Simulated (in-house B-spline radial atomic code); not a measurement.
# Sb¹⁴⁺: parity violation, electron EDM and field shifts

Aim: for Sb¹⁴⁺, one electron outside the core [Ar] 3d10 4s2 4p6, the dipole amplitudes that the weak charge of the nucleus induces, the enhancement of an electron EDM and the field-shift constants, at three levels.

Method: Dirac-Hartree-Fock, RPA and Brueckner orbitals, sums over states, B-spline basis. Code: an in-house B-spline radial atomic code, version 1.

### Step 1. The system

- element: antimony (Z = 51)
- charge: +14
- closed core: [Ar] 3d10 4s2 4p6
- nucleus: mass number 121, rms radius 4.680 fm

### Step 2. The run

Settings:

```ini
basis_form = 2
Z = 51
core_configuration = [Ar] 3d10 4s2 4p6
rms_radius = 4.6802
mass_number = 121
speed_of_light = 137.035999084
box_radius = 4.667
lmax = 6
intervals = 59
virtual_cutoff = 5202.0
```

The run is started by

```bash
$ python run_mb.py task.json out
```

The settings stand in task.json.

From the run's result record (rounded, not every field):

```text
{
  "status": "converged",
  "levels_used [hartree]": {
    "5s1/2": [-8.240624, -8.291208],
    "6s1/2": [-5.052086, -5.069694],
    "7s1/2": [-3.249082, -3.260803],
    "5p1/2": [-7.57225, -7.616818],
    "6p1/2": [-4.718119, -4.735055],
    "7p1/2": [-2.99983, -3.012424],
    "5p3/2": [-7.440285, -7.482201],
    "6p3/2": [-4.652315, -4.668555],
    "7p3/2": [-2.942871, -2.955291],
    "4d3/2": [-11.65064, -11.73088],
    "5d3/2": [-6.335986, -6.368526],
    "6d3/2": [-4.083237, -4.098559],
    "4d5/2": [-11.58026, -11.65921],
    "5d5/2": [-6.310183, -6.342503],
    "6d5/2": [-4.069317, -4.084582]
  },
  "lowest_core_excitation [hartree]": 2.58625
}
```

Wall time 25 s (1 thread of Arm Neoverse V2, shared host); peak memory 0.25 GiB.

States that the finite box pushes up (6d3/2, 6d5/2, 7p1/2, 7p3/2, 7s1/2) are left out of the tables; the next lower states can be squeezed a little too.

Valence levels (eV):

```
state       DHF  Brueckner   shift
5s1/2  -224.239   -225.615   -1.38
6s1/2  -137.474   -137.953  -0.479
5p1/2  -206.051   -207.264   -1.21
6p1/2  -128.387   -128.847  -0.461
5p3/2  -202.460   -203.601   -1.14
6p3/2  -126.596   -127.038  -0.442
4d3/2  -317.030   -319.214   -2.18
5d3/2  -172.411   -173.296  -0.885
4d5/2  -315.115   -317.263   -2.15
```

### Step 3. Weak-charge mixing

From the result record:

```text
{
  "pnc": [
    ["6s1/2", "5s1/2", 0.0023777, 0.0022165, 0.0022171],
    ["4d3/2", "5s1/2", 0.0071933, 0.0072907, 0.0073171],
    ["6p1/2", "5p1/2", 0.0025422, 0.0025437, 0.0025701],
    ["5p3/2", "5p1/2", 0.021424, 0.020325, 0.02046],
    ["7s1/2", "5s1/2", 0.0012763, 0.0010996, 0.0010975]
  ]
}
```

Size of E1 per unit weak charge (10⁻¹¹ e bohr):

```
pair of states       DHF       RPA  Brueckner + RPA
 6s1/2 – 5s1/2  0.002378  0.002217         0.002217
 4d3/2 – 5s1/2  0.007193  0.007291         0.007317
 6p1/2 – 5p1/2  0.002542  0.002544         0.002570
 5p3/2 – 5p1/2   0.02142   0.02032          0.02046
```

### Step 4. T-violating constants

From the result record:

```text
{
  "edm": [
    ["5s1/2", 58.228, 55.86, 56.208, -0.27826, -0.26592, -0.26758],
    ["6s1/2", 93.891, 97.93, 98.636, -0.44874, -0.46663, -0.47],
    ["5p1/2", -63.973, -62.221, -62.591, 0.30572, 0.29623, 0.298],
    ["6p1/2", -100.19, -104.96, -105.72, 0.47887, 0.50016, 0.50378]
  ]
}
```

Enhancement factor of the electron EDM:

```
state     DHF     RPA  Brueckner + RPA
5s1/2   58.23   55.86            56.21
6s1/2   93.89   97.93            98.64
5p1/2  -63.97  -62.22           -62.59
6p1/2  -100.2  -105.0           -105.7
```

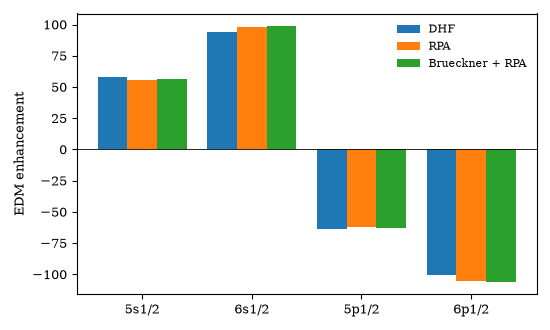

EDM enhancement by state at the three levels.

### Step 5. Response to the nuclear radius

In the record:

```text
{
  "field_shift [state, GHz/fm^2 (three levels)]": [
    ["5s1/2", 38.582, 38.255, 39.083],
    ["6s1/2", 18.62, 18.308, 18.521],
    ["5p1/2", 1.0226, -1.9745, -2.0142],
    ["6p1/2", 0.51501, -0.97547, -0.98529],
    ["5p3/2", 5.3127e-05, -2.7754, -2.8317],
    ["6p3/2", 2.7045e-05, -1.3901, -1.4058],
    ["4d3/2", 2.6023e-07, -8.3892, -8.4868],
    ["5d3/2", 1.031e-07, -2.3965, -2.4409],
    ["4d5/2", 3.5451e-10, -8.2273, -8.3253],
    ["5d5/2", 2.3369e-10, -2.3594, -2.402]
  ]
}
```

Field-shift constants (GHz/fm²):

```
state        DHF      RPA  Brueckner + RPA
5s1/2      38.58    38.26            39.08
6s1/2      18.62    18.31            18.52
5p1/2      1.023   -1.974           -2.014
6p1/2     0.5150  -0.9755          -0.9853
5p3/2  5.313e-05   -2.775           -2.832
6p3/2  2.704e-05   -1.390           -1.406
4d3/2  2.602e-07   -8.389           -8.487
5d3/2  1.031e-07   -2.397           -2.441
```

### Step 6. Results

| quantity | value |
| --- | --- |
| E1 (6s1/2 – 5s1/2) per unit weak charge | 0.002217 × 10⁻¹¹ e bohr |
| EDM enhancement, 5s1/2 | 56.21 |
| atomic EDM per C_SP and nucleon, 5s1/2 | -0.2676 × 10⁻²⁰ e cm |
| field shift, 5s1/2 | 39.08 GHz/fm² |

**Reading.** For 6s1/2 – 5s1/2 core polarisation (RPA) moves the amplitude by -6.8 % and the Brueckner orbitals by a further +0.027 %. The EDM enhancement of 5s1/2 is 56.2, so in that state the EDM exceeds the electron's own. It is not the lowest valence state computed (4d3/2). These effects come from s and p1/2 electrons at the nucleus and grow steeply with Z. 5p3/2 has no density at the nucleus, so its DHF field shift is near zero; the RPA value, -2.78 GHz/fm², comes from the core's response and has the opposite sign to that of the s states. Breit, QED, the neutron skin and higher orders are left out.
